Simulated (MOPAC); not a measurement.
**Geometry relaxation of CH$_{5}$O$_{3}$STa (part 1 of 2)**

The run: geometry relaxation of CH$_{5}$O$_{3}$STa. Method and program: PM7-, closed shell, in an applied electric field, COSMO solvent ethanol (MOPAC 23.2.5).

The geometry: force field.

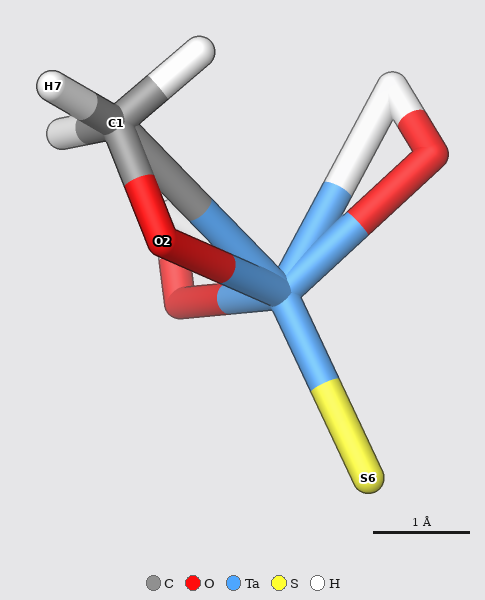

Fig. 1: The input geometry (stick view, seen at a tilt; atoms are numbered from 1 in the order of the input). Sticks mark near contacts.

The input (ch5o3sta.mop):
```
PM7- BFGS GNORM=1 CYCLES=200 FIELD=(0,0,0.05) EPS=24.9 AUX(PRECISION=6) T=10M THREADS=1
CH5O3STa charge 0

C  -1.45720 1  0.24040 1 -0.79280 1
O  -1.38930 1  0.67850 1  0.52550 1
Ta  0.56660 1  0.12650 1  1.06020 1
O   0.91050 1 -1.97170 1  0.84380 1
O   1.99670 1  1.12670 1 -0.20200 1
S   0.95360 1  0.68200 1  3.10530 1
H  -2.49290 1  0.54170 1 -1.17160 1
H  -0.70720 1  0.82880 1 -1.42450 1
H  -1.34470 1 -0.79320 1 -0.83860 1
H   1.01950 1 -2.10680 1 -0.09450 1
H   2.00990 1  0.58990 1 -0.99010 1
```

File mol.xyz:
```
11
CH5O3STa charge 0
C     -1.457200     0.240400    -0.792800
O     -1.389300     0.678500     0.525500
Ta     0.566600     0.126500     1.060200
O      0.910500    -1.971700     0.843800
O      1.996700     1.126700    -0.202000
S      0.953600     0.682000     3.105300
H     -2.492900     0.541700    -1.171600
H     -0.707200     0.828800    -1.424500
H     -1.344700    -0.793200    -0.838600
H      1.019500    -2.106800    -0.094500
H      2.009900     0.589900    -0.990100
```

Run on 1 thread of Arm Neoverse N1, 54 GiB of memory available, shared host.

Run as:
```bash
obabel mol.xyz -omop -xk "PM7- BFGS GNORM=1 CYCLES=200 FIELD=(0,0,0.05) EPS=24.9 AUX(PRECISION=6) T=10M THREADS=1" -O ch5o3sta.mop
mopac ch5o3sta.mop
```

What the program printed:
```
MOPAC v23.2.5
PM7- CALCULATION RESULTS

 *  PM7        - The PM7 Hamiltonian to be used
 *  FIELD      - AN EXTERNAL ELECTRIC FIELD IS TO BE USED
 *  EPS=24.9   - USE COSMO IMPLICIT SOLVATION MODEL
 *  BFGS       - USE THE BFGS GEOMETRY OPTIMIZER
 *  THREADS=1  - MULTI-THREADING NOT USED
 *  CYCLES=    - DO A MAXIMUM OF 200 STEPS
 *  GNORM      - EXIT WHEN GRADIENT NORM DROPS BELOW 1.000
 *  AUX        - OUTPUT AUXILIARY INFORMATION
PM7- BFGS GNORM=1 CYCLES=200 FIELD=(0,0,0.05) EPS=24.9 AUX(PRECISION=6) T=10M THREADS=1
 CH5O3STa charge 0

   ATOM   CHEMICAL          X               Y               Z
  NUMBER   SYMBOL      (ANGSTROMS)     (ANGSTROMS)     (ANGSTROMS)

     1       C         -1.45720000  *   0.24040000  *  -0.79280000  *
     2       O         -1.38930000  *   0.67850000  *   0.52550000  *
     3      Ta          0.56660000  *   0.12650000  *   1.06020000  *
     4       O          0.91050000  *  -1.97170000  *   0.84380000  *
     5       O          1.99670000  *   1.12670000  *  -0.20200000  *
     6       S          0.95360000  *   0.68200000  *   3.10530000  *
     7       H         -2.49290000  *   0.54170000  *  -1.17160000  *
     8       H         -0.70720000  *   0.82880000  *  -1.42450000  *
     9       H         -1.34470000  *  -0.79320000  *  -0.83860000  *
    10       H          1.01950000  *  -2.10680000  *  -0.09450000  *
    11       H          2.00990000  *   0.58990000  *  -0.99010000  *

          CARTESIAN COORDINATES

    NO.       ATOM           X           Y           Z

     1         C         -1.4572      0.2404     -0.7928
     2         O         -1.3893      0.6785      0.5255
     3        Ta          0.5666      0.1265      1.0602
     4         O          0.9105     -1.9717      0.8438
     5         O          1.9967      1.1267     -0.2020
     6         S          0.9536      0.6820      3.1053
     7         H         -2.4929      0.5417     -1.1716
     8         H         -0.7072      0.8288     -1.4245
     9         H         -1.3447     -0.7932     -0.8386
    10         H          1.0195     -2.1068     -0.0945
    11         H          2.0099      0.5899     -0.9901

           Empirical Formula: C H5 O3 Ta S  =    11 atoms

      MOLECULAR POINT GROUP   :   Cs

      RHF CALCULATION, NO. OF DOUBLY OCCUPIED LEVELS = 19

          Geometry optimization using BFGS

          THE ELECTRIC FIELD IS   0.00000   0.00000   0.05000 VOLTS/ANGSTROM

 ALL CONVERGERS ARE NOW FORCED ON
 SHIFT=10, PULAY ON, CAMP-KING ON
 AND ITERATION COUNTER RESET

 CYCLE:     1 TIME:   0.023 TIME LEFT:  9.99M  GRAD.:    77.476 HEAT: -233.2637
 CYCLE:     2 TIME:   0.023 TIME LEFT:  9.99M  GRAD.:    41.137 HEAT: -236.0766
 CYCLE:     3 TIME:   0.016 TIME LEFT:  9.98M  GRAD.:    72.061 HEAT: -237.2206
 CYCLE:     4 TIME:   0.023 TIME LEFT:  9.98M  GRAD.:    55.412 HEAT: -239.1965
 CYCLE:     5 TIME:   0.008 TIME LEFT:  9.98M  GRAD.:    51.487 HEAT: -239.9481
 CYCLE:     6 TIME:   0.016 TIME LEFT:  9.98M  GRAD.:    19.846 HEAT: -241.3200
 CYCLE:     7 TIME:   0.023 TIME LEFT:  9.98M  GRAD.:    42.337 HEAT: -242.5664
 CYCLE:     8 TIME:   0.023 TIME LEFT:  9.98M  GRAD.:    25.419 HEAT: -244.1743
 CYCLE:     9 TIME:   0.008 TIME LEFT:  9.98M  GRAD.:    20.587 HEAT: -245.1987
 CYCLE:    10 TIME:   0.023 TIME LEFT:  9.98M  GRAD.:    27.715 HEAT: -246.6876
 CYCLE:    11 TIME:   0.016 TIME LEFT:  9.98M  GRAD.:    23.252 HEAT: -247.3998
 CYCLE:    12 TIME:   0.016 TIME LEFT:  9.98M  GRAD.:    20.837 HEAT: -248.1455
 CYCLE:    13 TIME:   0.016 TIME LEFT:  9.98M  GRAD.:    19.758 HEAT: -249.2207
 CYCLE:    14 TIME:   0.023 TIME LEFT:  9.98M  GRAD.:    36.475 HEAT: -251.3500
 CYCLE:    15 TIME:   0.016 TIME LEFT:  9.98M  GRAD.:    50.134 HEAT: -253.0645
 CYCLE:    16 TIME:   0.016 TIME LEFT:  9.98M  GRAD.:    30.425 HEAT: -254.5598
 CYCLE:    17 TIME:   0.016 TIME LEFT:  9.98M  GRAD.:    28.936 HEAT: -255.5509
 CYCLE:    18 TIME:   0.016 TIME LEFT:  9.98M  GRAD.:    50.679 HEAT: -256.6374
 CYCLE:    19 TIME:   0.008 TIME LEFT:  9.98M  GRAD.:    56.997 HEAT: -257.7488
 CYCLE:    20 TIME:   0.023 TIME LEFT:  9.98M  GRAD.:    30.548 HEAT: -259.0113
 CYCLE:    21 TIME:   0.016 TIME LEFT:  9.98M  GRAD.:    26.043 HEAT: -259.2330
 CYCLE:    22 TIME:   0.016 TIME LEFT:  9.98M  GRAD.:     9.774 HEAT: -259.8345
 CYCLE:    23 TIME:   0.023 TIME LEFT:  9.98M  GRAD.:    40.850 HEAT: -260.1514
 CYCLE:    24 TIME:   0.055 TIME LEFT:  9.98M  GRAD.:    12.888 HEAT: -260.1554
 CYCLE:    25 TIME:   0.008 TIME LEFT:  9.98M  GRAD.:    10.425 HEAT: -260.2378
 CYCLE:    26 TIME:   0.016 TIME LEFT:  9.98M  GRAD.:     7.454 HEAT: -260.3763
 CYCLE:    27 TIME:   0.016 TIME LEFT:  9.98M  GRAD.:     8.498 HEAT: -260.4081
 CYCLE:    28 TIME:   0.023 TIME LEFT:  9.98M  GRAD.:     7.086 HEAT: -260.4191
 CYCLE:    29 TIME:   0.016 TIME LEFT:  9.98M  GRAD.:     5.739 HEAT: -260.4412
 CYCLE:    30 TIME:   0.016 TIME LEFT:  9.98M  GRAD.:     5.770 HEAT: -260.5207
 CYCLE:    31 TIME:   0.016 TIME LEFT:  9.98M  GRAD.:     8.016 HEAT: -260.5646
 CYCLE:    32 TIME:   0.031 TIME LEFT:  9.98M  GRAD.:    17.178 HEAT: -260.8592
 CYCLE:    33 TIME:   0.016 TIME LEFT:  9.98M  GRAD.:    13.988 HEAT: -261.1440
 CYCLE:    34 TIME:   0.023 TIME LEFT:  9.98M  GRAD.:    33.013 HEAT: -261.3196
 CYCLE:    35 TIME:   0.023 TIME LEFT:  9.97M  GRAD.:    10.341 HEAT: -261.3576
 CYCLE:    36 TIME:   0.031 TIME LEFT:  9.97M  GRAD.:     9.391 HEAT: -261.3628
 CYCLE:    37 TIME:   0.016 TIME LEFT:  9.97M  GRAD.:     4.472 HEAT: -261.3936
 CYCLE:    38 TIME:   0.047 TIME LEFT:  9.97M  GRAD.:     4.297 HEAT: -261.3987
 CYCLE:    39 TIME:   0.047 TIME LEFT:  9.97M  GRAD.:     5.913 HEAT: -261.4070
 CYCLE:    40 TIME:   0.062 TIME LEFT:  9.97M  GRAD.:     5.724 HEAT: -261.4085

                    NO POINT LOWER IN ENERGY THAN THE STARTING POINT
                    COULD BE FOUND IN THE LINE MINIMIZATION
 CYCLE:    41 TIME:   0.078 TIME LEFT:  9.97M  GRAD.:     6.033 HEAT: -261.4085
 CYCLE:    42 TIME:   0.047 TIME LEFT:  9.97M  GRAD.:     5.727 HEAT: -261.4086
 CYCLE:    43 TIME:   0.023 TIME LEFT:  9.97M  GRAD.:     6.838 HEAT: -261.4121
 CYCLE:    44 TIME:   0.031 TIME LEFT:  9.97M  GRAD.:     6.151 HEAT: -261.4277
 CYCLE:    45 TIME:   0.023 TIME LEFT:  9.97M  GRAD.:     5.795 HEAT: -261.4347
 CYCLE:    46 TIME:   0.016 TIME LEFT:  9.97M  GRAD.:    11.167 HEAT: -261.4783
 CYCLE:    47 TIME:   0.016 TIME LEFT:  9.97M  GRAD.:    16.833 HEAT: -261.4884
 CYCLE:    48 TIME:   0.016 TIME LEFT:  9.97M  GRAD.:     6.976 HEAT: -261.5839
 CYCLE:    49 TIME:   0.031 TIME LEFT:  9.97M  GRAD.:     4.426 HEAT: -261.6510
 CYCLE:    50 TIME:   0.016 TIME LEFT:  9.97M  GRAD.:     6.068 HEAT: -261.6852
 CYCLE:    51 TIME:   0.031 TIME LEFT:  9.97M  GRAD.:     6.031 HEAT: -261.6949
 CYCLE:    52 TIME:   0.023 TIME LEFT:  9.97M  GRAD.:     5.387 HEAT: -261.6949
 CYCLE:    53 TIME:   0.016 TIME LEFT:  9.97M  GRAD.:     6.601 HEAT: -261.7914
 CYCLE:    54 TIME:   0.023 TIME LEFT:  9.96M  GRAD.:     4.364 HEAT: -261.8057
 CYCLE:    55 TIME:   0.023 TIME LEFT:  9.96M  GRAD.:     2.785 HEAT: -261.8205
 CYCLE:    56 TIME:   0.016 TIME LEFT:  9.96M  GRAD.:     3.130 HEAT: -261.8453
 CYCLE:    57 TIME:   0.008 TIME LEFT:  9.96M  GRAD.:     3.881 HEAT: -261.8550
 CYCLE:    58 TIME:   0.016 TIME LEFT:  9.96M  GRAD.:     3.970 HEAT: -261.9151
 CYCLE:    59 TIME:   0.023 TIME LEFT:  9.96M  GRAD.:     3.620 HEAT: -261.9514
 CYCLE:    60 TIME:   0.055 TIME LEFT:  9.96M  GRAD.:     3.588 HEAT: -261.9518
 CYCLE:    61 TIME:   0.047 TIME LEFT:  9.96M  GRAD.:     3.520 HEAT: -261.9526
 CYCLE:    62 TIME:   0.008 TIME LEFT:  9.96M  GRAD.:     3.513 HEAT: -261.9629
 CYCLE:    63 TIME:   0.047 TIME LEFT:  9.96M  GRAD.:     3.655 HEAT: -261.9633
 CYCLE:    64 TIME:   0.023 TIME LEFT:  9.96M  GRAD.:     3.097 HEAT: -261.9668
 CYCLE:    65 TIME:   0.047 TIME LEFT:  9.96M  GRAD.:    10.761 HEAT: -261.9801
 CYCLE:    66 TIME:   0.031 TIME LEFT:  9.96M  GRAD.:     4.048 HEAT: -262.0644
 CYCLE:    67 TIME:   0.039 TIME LEFT:  9.96M  GRAD.:    63.182 HEAT: -262.1241
 CYCLE:    68 TIME:   0.031 TIME LEFT:  9.96M  GRAD.:     5.055 HEAT: -262.1256
 CYCLE:    69 TIME:   0.016 TIME LEFT:  9.96M  GRAD.:     3.365 HEAT: -262.1525
 CYCLE:    70 TIME:   0.008 TIME LEFT:  9.96M  GRAD.:     2.879 HEAT: -262.1783
 CYCLE:    71 TIME:   0.016 TIME LEFT:  9.96M  GRAD.:     3.222 HEAT: -262.1813
 CYCLE:    72 TIME:   0.016 TIME LEFT:  9.96M  GRAD.:     2.717 HEAT: -262.2303
 CYCLE:    73 TIME:   0.016 TIME LEFT:  9.96M  GRAD.:     2.462 HEAT: -262.2707
 CYCLE:    74 TIME:   0.016 TIME LEFT:  9.96M  GRAD.:     2.296 HEAT: -262.3039
 CYCLE:    75 TIME:   0.023 TIME LEFT:  9.96M  GRAD.:     2.187 HEAT: -262.3042
 CYCLE:    76 TIME:   0.016 TIME LEFT:  9.96M  GRAD.:     2.429 HEAT: -262.3085
 CYCLE:    77 TIME:   0.016 TIME LEFT:  9.96M  GRAD.:     2.477 HEAT: -262.3098
 CYCLE:    78 TIME:   0.023 TIME LEFT:  9.96M  GRAD.:     2.560 HEAT: -262.3124
 CYCLE:    79 TIME:   0.055 TIME LEFT:  9.95M  GRAD.:     2.481 HEAT: -262.3126
 CYCLE:    80 TIME:   0.031 TIME LEFT:  9.95M  GRAD.:     2.607 HEAT: -262.3197
 CYCLE:    81 TIME:   0.023 TIME LEFT:  9.95M  GRAD.:     2.523 HEAT: -262.3366
 CYCLE:    82 TIME:   0.047 TIME LEFT:  9.95M  GRAD.:     2.526 HEAT: -262.3380

                    NO POINT LOWER IN ENERGY THAN THE STARTING POINT
                    COULD BE FOUND IN THE LINE MINIMIZATION
 CYCLE:    83 TIME:   0.062 TIME LEFT:  9.95M  GRAD.:     2.578 HEAT: -262.3380
 CYCLE:    84 TIME:   0.031 TIME LEFT:  9.95M  GRAD.:     3.196 HEAT: -262.3407
 CYCLE:    85 TIME:   0.023 TIME LEFT:  9.95M  GRAD.:     6.589 HEAT: -262.3599
 CYCLE:    86 TIME:   0.023 TIME LEFT:  9.95M  GRAD.:     6.375 HEAT: -262.3845
 CYCLE:    87 TIME:   0.016 TIME LEFT:  9.95M  GRAD.:    15.221 HEAT: -262.3872
 CYCLE:    88 TIME:   0.023 TIME LEFT:  9.95M  GRAD.:    11.812 HEAT: -262.4487
 CYCLE:    89 TIME:   0.039 TIME LEFT:  9.95M  GRAD.:    11.727 HEAT: -262.4529

                    NO POINT LOWER IN ENERGY THAN THE STARTING POINT
                    COULD BE FOUND IN THE LINE MINIMIZATION
 CYCLE:    90 TIME:   0.062 TIME LEFT:  9.95M  GRAD.:    11.219 HEAT: -262.4529
 CYCLE:    91 TIME:   0.023 TIME LEFT:  9.95M  GRAD.:     4.232 HEAT: -262.4969
 CYCLE:    92 TIME:   0.023 TIME LEFT:  9.95M  GRAD.:     4.415 HEAT: -262.5083
 CYCLE:    93 TIME:   0.008 TIME LEFT:  9.95M  GRAD.:     4.082 HEAT: -262.5432
 CYCLE:    94 TIME:   0.016 TIME LEFT:  9.95M  GRAD.:     6.493 HEAT: -262.5573
 CYCLE:    95 TIME:   0.023 TIME LEFT:  9.95M  GRAD.:     5.478 HEAT: -262.5848
 CYCLE:    96 TIME:   0.055 TIME LEFT:  9.95M  GRAD.:     5.101 HEAT: -262.5855
 CYCLE:    97 TIME:   0.016 TIME LEFT:  9.95M  GRAD.:     3.498 HEAT: -262.6016
 CYCLE:    98 TIME:   0.016 TIME LEFT:  9.95M  GRAD.:     3.610 HEAT: -262.6055
 CYCLE:    99 TIME:   0.016 TIME LEFT:  9.94M  GRAD.:     3.639 HEAT: -262.6058
 CYCLE:   100 TIME:   0.031 TIME LEFT:  9.94M  GRAD.:     3.638 HEAT: -262.6058
 CYCLE:   101 TIME:   0.016 TIME LEFT:  9.94M  GRAD.:     3.648 HEAT: -262.6067

                    NO POINT LOWER IN ENERGY THAN THE STARTING POINT
                    COULD BE FOUND IN THE LINE MINIMIZATION
 CYCLE:   102 TIME:   0.062 TIME LEFT:  9.94M  GRAD.:     3.647 HEAT: -262.6067
 CYCLE:   103 TIME:   0.031 TIME LEFT:  9.94M  GRAD.:     2.325 HEAT: -262.6075
 CYCLE:   104 TIME:   0.008 TIME LEFT:  9.94M  GRAD.:     1.667 HEAT: -262.6133

                    NO POINT LOWER IN ENERGY THAN THE STARTING POINT
                    COULD BE FOUND IN THE LINE MINIMIZATION
 CYCLE:   105 TIME:   0.086 TIME LEFT:  9.94M  GRAD.:     1.681 HEAT: -262.6133
 CYCLE:   106 TIME:   0.047 TIME LEFT:  9.94M  GRAD.:     2.027 HEAT: -262.6150
 CYCLE:   107 TIME:   0.031 TIME LEFT:  9.94M  GRAD.:     2.169 HEAT: -262.6167

                    NO POINT LOWER IN ENERGY THAN THE STARTING POINT
                    COULD BE FOUND IN THE LINE MINIMIZATION
 CYCLE:   108 TIME:   0.062 TIME LEFT:  9.94M  GRAD.:     2.189 HEAT: -262.6167
 CYCLE:   109 TIME:   0.055 TIME LEFT:  9.94M  GRAD.:     2.112 HEAT: -262.6168
 CYCLE:   110 TIME:   0.047 TIME LEFT:  9.94M  GRAD.:     2.066 HEAT: -262.6170

                    NO POINT LOWER IN ENERGY THAN THE STARTING POINT
                    COULD BE FOUND IN THE LINE MINIMIZATION
 CYCLE:   111 TIME:   0.078 TIME LEFT:  9.94M  GRAD.:     2.000 HEAT: -262.6170
 CYCLE:   112 TIME:   0.055 TIME LEFT:  9.93M  GRAD.:     2.147 HEAT: -262.6174

                    NO POINT LOWER IN ENERGY THAN THE STARTING POINT
                    COULD BE FOUND IN THE LINE MINIMIZATION
 CYCLE:   113 TIME:   0.055 TIME LEFT:  9.93M  GRAD.:     2.346 HEAT: -262.6174

                    NO POINT LOWER IN ENERGY THAN THE STARTING POINT
                    COULD BE FOUND IN THE LINE MINIMIZATION

                    SINCE COS WAS JUST RESET,THE SEARCH IS BEING ENDED

 -------------------------------------------------------------------------------
 PM7- BFGS GNORM=1 CYCLES=200 FIELD=(0,0,0.05) EPS=24.9 AUX(PRECISION=6) T=10M THREADS=1
 CH5O3STa charge 0

     THE LINE MINIMIZATION FAILED TWICE IN A ROW.   TAKE CARE!
     SCF FIELD WAS ACHIEVED

                              PM7- CALCULATION

          FINAL HEAT OF FORMATION =       -262.61738 KCAL/MOL =   -1098.79110 KJ/MOL
          VAN DER WAALS AREA      =        155.46 SQUARE ANGSTROMS

          DIELECTRIC ENERGY       =         -0.68125 EV
          COSMO AREA              =        155.46 SQUARE ANGSTROMS
          COSMO VOLUME            =        146.30 CUBIC ANGSTROMS

          GRADIENT NORM           =          2.14922          =       0.64802 PER ATOM
          IONIZATION POTENTIAL    =          8.915731 EV
          HOMO LUMO ENERGIES (EV) =         -8.916 -1.253
          NO. OF FILLED LEVELS    =         19
          MOLECULAR WEIGHT        =        278.0566         POINT GROUP:  C1

          MOLECULAR DIMENSIONS (Angstroms)

            Atom       Atom       Distance
            H    11    H     9     6.01586
            H     8    H    10     5.30374
            H     8    S     6     3.12735

          SCF CALCULATIONS        =        318

          WALL-CLOCK TIME         =      4.055 SECONDS
          COMPUTATION TIME        =      4.049 SECONDS

       FINAL  POINT  AND  DERIVATIVES
```
